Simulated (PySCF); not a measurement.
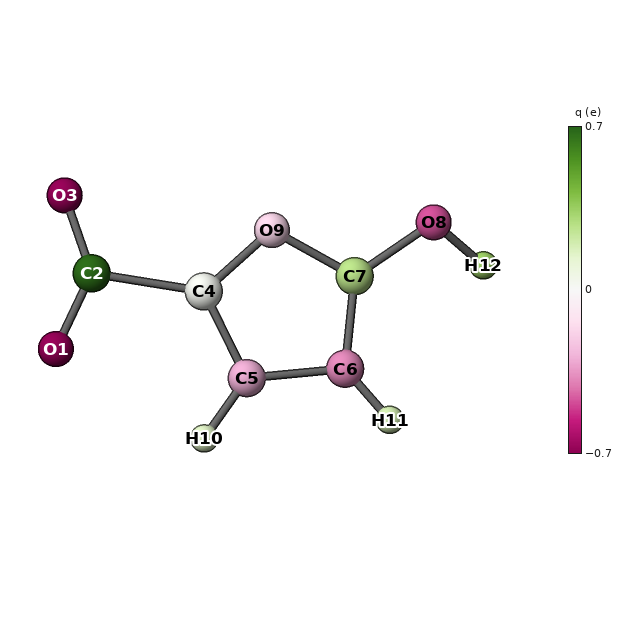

Atoms are coloured by their ESP-fitted charges. The species has charge −1 and is a spin singlet. Geometry: a distorted geometry made from a computed GFN2-xTB structure, not a minimum. Properties computed with PBE0/pcSseg-1, gas phase (PySCF 2.14.0).

List the ESP-fitted charges.

```tsv
atom	value (e)
O1	−0.68
C2	0.67
O3	−0.68
C4	0.03
C5	−0.29
C6	−0.38
C7	0.27
O8	−0.47
O9	−0.17
H10	0.16
H11	0.19
H12	0.34
```

Run time: the PBE0/pcSseg-1 NMR shielding run behind this (12 atoms in its input) took 19 s (wall time) on one thread (processor not recorded).
